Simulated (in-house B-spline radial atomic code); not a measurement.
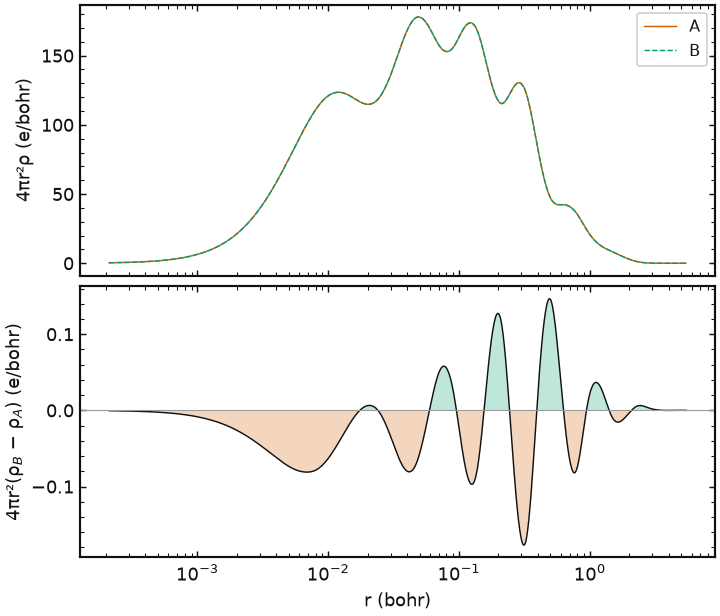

The Am⁸⁺ ion in [Xe] 4f14 5d10 5f3 6s2 6p4 (high spin) was computed by two methods: BP86; LDA (VWN5). Both runs are non-relativistic, spin-polarised and spherical. Computed with an in-house B-spline radial code.

The plot shows both radial densities and the radial density of run B less that of run A; on the logarithmic r axis, areas aren't charges.

A is BP86 and B is LDA (VWN5).

Question: How do the two densities differ?

Answer: B holds 0.045 electrons more than A where the difference is positive (most at r = 0.49 bohr) and as many fewer where it is negative (most at r = 0.31 bohr), out of 87 electrons.

Timing: of two timed runs behind this, the shorter needed 0.3 s of wall time and the longer 0.5 s, on one thread (processor not recorded).
